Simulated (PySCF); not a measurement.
# Geometry relaxation, with input and output: C2H6OZn

- system: C2H6OZn
- method: PBE0-D3(BJ)/def2-SVP geometry optimisation, gas phase (PySCF 2.14.0)

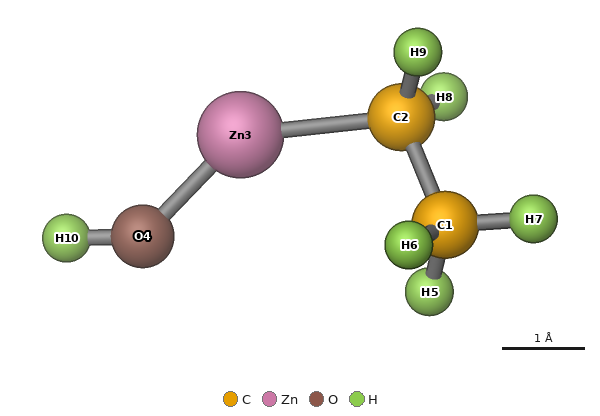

The input geometry (ball-and-stick view, seen at a tilt; atoms are numbered from 1 in the order of the input). Sticks mark near contacts.

Input file:
```
{"job": {"xc": "PBE0", "basis": "def2-SVP", "d3": "d3bj", "grid": 2, "kind": "geom"}, "charge": 0, "multiplicity": 1}
C     -0.030863     1.314802    -0.027930
C      0.294807     0.205708     0.964065
Zn     0.168362    -1.564860     0.009354
O     -0.459845    -2.249384    -1.459604
H     -1.011696     1.168656    -0.476826
H      0.706804     1.363360    -0.826665
H     -0.034741     2.278541     0.485268
H     -0.419688     0.231753     1.783979
H      1.280524     0.372383     1.389947
H     -0.493665    -3.120960    -1.841588
```

The first line tells a small driver script what to run in PySCF; the rest is the geometry in Å.

Hardware: 1 CPU thread, shared host.

Launched with:
```bash
OMP_NUM_THREADS=1 python <driver script> task.json out
```

Log:
```
step   0  E = -1933.63843571  max force = 0.028632
step   1  E = -1933.64558958  max force = 0.007877
step   2  E = -1933.64800903  max force = 0.004575
step   3  E = -1933.65146435  max force = 0.005664
step   4  E = -1933.65206004  max force = 0.002816
step   5  E = -1933.65218562  max force = 0.000581
step   6  E = -1933.65219312  max force = 0.000301
optimisation converged
```

Trajectory as extended XYZ (Å, eV, eV/Å), 7 frames, from step=0 to step=6:
```
10
Properties=species:S:1:pos:R:3:forces:R:3 step=0 energy=-52616.98190
C    -0.0309    1.3148   -0.0279    0.0944  -0.4448   0.3400
C     0.2948    0.2057    0.9641    0.0699  -0.8223  -0.5082
Zn    0.1684   -1.5649    0.0094    0.0009   1.4723   0.6404
O    -0.4598   -2.2494   -1.4596   -0.2663  -0.3042  -0.6670
H    -1.0117    1.1687   -0.4768   -0.3674   0.0456  -0.2735
H     0.7068    1.3634   -0.8267    0.2187   0.0904  -0.3911
H    -0.0347    2.2785    0.4853   -0.0308   0.4328   0.0703
H    -0.4197    0.2318    1.7840   -0.2780  -0.1228   0.4379
H     1.2805    0.3724    1.3900    0.4621  -0.0204   0.2894
H    -0.4937   -3.1210   -1.8416    0.0965  -0.3267   0.0619
10
Properties=species:S:1:pos:R:3:forces:R:3 step=1 energy=-52617.17656
C    -0.0221    1.3615    0.0053    0.0328  -0.0887   0.1753
C     0.2870    0.1985    0.9483    0.0298  -0.4048  -0.2176
Zn    0.0904   -1.4691   -0.0947   -0.2253   0.4051  -0.2057
O    -0.4826   -2.3461   -1.5332    0.0371   0.0749   0.0668
H    -1.0192    1.2657   -0.4481   -0.0542   0.0589  -0.0696
H     0.7088    1.4288   -0.8129    0.0131   0.0403  -0.0901
H     0.0015    2.3215    0.5452   -0.0120   0.1140  -0.0278
H    -0.4194    0.1969    1.7913   -0.0411  -0.0705   0.0867
H     1.2916    0.3122    1.3786    0.0910  -0.0618   0.0601
H    -0.4360   -3.2699   -1.7798    0.1288  -0.0674   0.2218
10
Properties=species:S:1:pos:R:3:forces:R:3 step=2 energy=-52617.24240
C    -0.0216    1.3912    0.0170    0.0375  -0.0051   0.1464
C     0.2727    0.1850    0.9154    0.0382  -0.1328  -0.0516
Zn    0.0532   -1.4344   -0.1471   -0.1516   0.2352  -0.1617
O    -0.4800   -2.3863   -1.5410   -0.0166  -0.0484  -0.0881
H    -1.0242    1.3404   -0.4365   -0.0099   0.0063  -0.0044
H     0.7008    1.4776   -0.8099   -0.0022  -0.0015  -0.0154
H     0.0250    2.3384    0.5826    0.0003   0.0134  -0.0185
H    -0.4262    0.1571    1.7677   -0.0020  -0.0021   0.0145
H     1.2841    0.2574    1.3463    0.0083  -0.0084   0.0091
H    -0.3838   -3.3265   -1.6944    0.0980  -0.0567   0.1698
10
Properties=species:S:1:pos:R:3:forces:R:3 step=3 energy=-52617.33643
C    -0.0182    1.4791    0.0641    0.0034   0.1843  -0.0470
C     0.2192    0.1586    0.7984    0.0358   0.2546   0.2588
Zn   -0.0641   -1.3519   -0.3438    0.0078   0.0281   0.0127
O    -0.4543   -2.5497   -1.5718   -0.0777  -0.2913  -0.2802
H    -1.0332    1.5527   -0.3647    0.0408  -0.0528   0.0543
H     0.6824    1.6215   -0.7775   -0.0234  -0.0388   0.0603
H     0.1028    2.3616    0.7206    0.0137  -0.0993   0.0074
H    -0.4596    0.0685    1.6668    0.0328   0.0423  -0.0481
H     1.2412    0.1247    1.2178   -0.0498   0.0189  -0.0353
H    -0.2163   -3.4652   -1.4100    0.0166  -0.0461   0.0172
10
Properties=species:S:1:pos:R:3:forces:R:3 step=4 energy=-52617.35263
C    -0.0167    1.5119    0.0802    0.0030   0.1057  -0.0353
C     0.2011    0.1604    0.7624   -0.0101   0.1447   0.0968
Zn   -0.0965   -1.3461   -0.4087    0.0314   0.0540   0.0677
O    -0.4417   -2.6234   -1.5838   -0.0294  -0.1448  -0.1290
H    -1.0342    1.6195   -0.3327    0.0227  -0.0429   0.0383
H     0.6783    1.6724   -0.7616   -0.0116  -0.0350   0.0392
H     0.1293    2.3625    0.7712    0.0095  -0.0692   0.0101
H    -0.4720    0.0559    1.6330    0.0112   0.0151  -0.0421
H     1.2240    0.0984    1.1755   -0.0270  -0.0015  -0.0374
H    -0.1716   -3.5115   -1.3353    0.0002  -0.0262  -0.0084
10
Properties=species:S:1:pos:R:3:forces:R:3 step=5 energy=-52617.35605
C    -0.0172    1.5267    0.0878    0.0014   0.0299  -0.0106
C     0.1922    0.1657    0.7488   -0.0164   0.0173   0.0008
Zn   -0.1031   -1.3468   -0.4303    0.0122  -0.0063   0.0198
O    -0.4303   -2.6536   -1.5919    0.0058  -0.0083  -0.0037
H    -1.0364    1.6432   -0.3148    0.0011  -0.0033   0.0092
H     0.6765    1.6916   -0.7526   -0.0028  -0.0048   0.0040
H     0.1402    2.3582    0.7968    0.0034  -0.0074   0.0023
H    -0.4803    0.0560    1.6175   -0.0041  -0.0077  -0.0070
H     1.2151    0.0931    1.1575    0.0027  -0.0114  -0.0081
H    -0.1566   -3.5341   -1.3188   -0.0033   0.0021  -0.0068
10
Properties=species:S:1:pos:R:3:forces:R:3 step=6 energy=-52617.35625
C    -0.0181    1.5302    0.0900    0.0031   0.0003   0.0048
C     0.1895    0.1662    0.7460   -0.0112   0.0059  -0.0155
Zn   -0.1019   -1.3478   -0.4335    0.0026  -0.0099   0.0044
O    -0.4244   -2.6577   -1.5946    0.0091   0.0108   0.0097
H    -1.0381    1.6495   -0.3095   -0.0022   0.0012   0.0031
H     0.6747    1.6964   -0.7505   -0.0015  -0.0008  -0.0020
H     0.1425    2.3574    0.8030    0.0026   0.0013   0.0013
H    -0.4836    0.0534    1.6138   -0.0040  -0.0051  -0.0010
H     1.2124    0.0903    1.1539    0.0033  -0.0046  -0.0001
H    -0.1529   -3.5379   -1.3185   -0.0020   0.0011  -0.0046
```

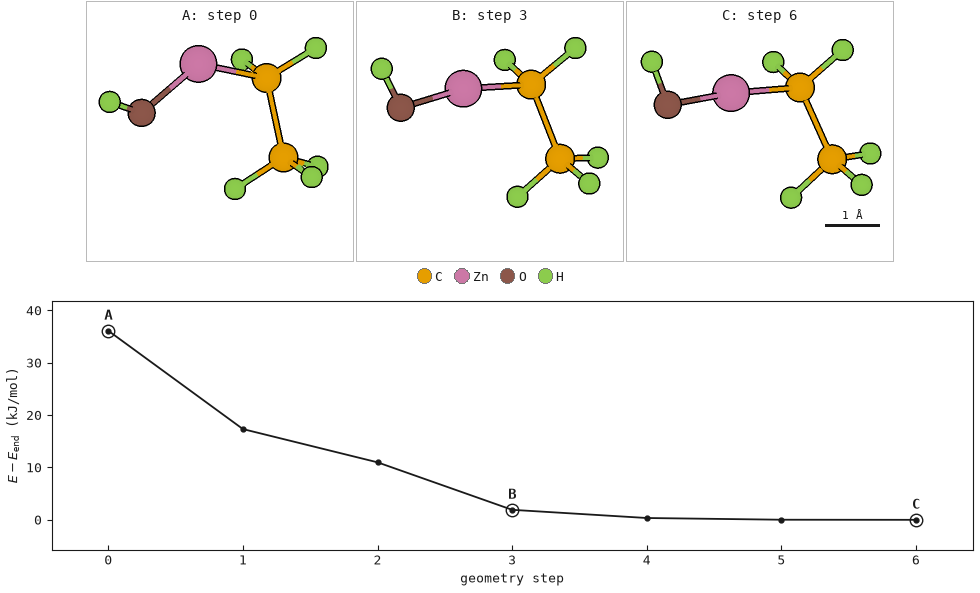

Frames of the relaxation (ball-and-stick view, seen at a tilt) above the curves, on which the letters mark them (steps are counted from 0).

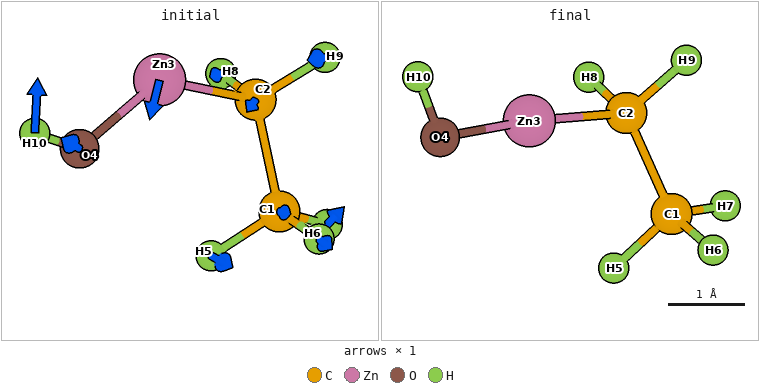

Before (left) and after (right) the relaxation, at one scale (ball-and-stick view, seen at a tilt). The blue arrows give the displacements, at true length. The energy falls by 36.1 kJ/mol in 6 geometry steps. The largest force component goes from 1.5 to 0.015 eV/Å. H10 moves most after the best rigid fit: 0.75 Å. By element the largest moves are H 0.75 Å, Zn 0.56 Å, O 0.43 Å, C 0.24 Å. Among the contacts that change: C2–Zn3 2.016 → 1.941 Å, Zn3–O4 1.738 → 1.780 Å, C1–H5 1.089 → 1.102 Å, O4–H10 0.952 → 0.962 Å. Among the angles that change: C2–Zn3–O4 140.3° → 176.0°, Zn3–O4–H10 135.4° → 115.8°, C1–C2–Zn3 108.5° → 114.5°. (Atoms are counted from 1 in the order of the input.)

Summary:

- outcome: converged
- total energy: −1933.652193 hartree
- dipole moment: 1.86 D
- point group: C1
- wall time: 66 s
- peak memory: 0.53 GiB

Hardware used: one thread of Arm Neoverse N1. The machine was shared with other jobs.
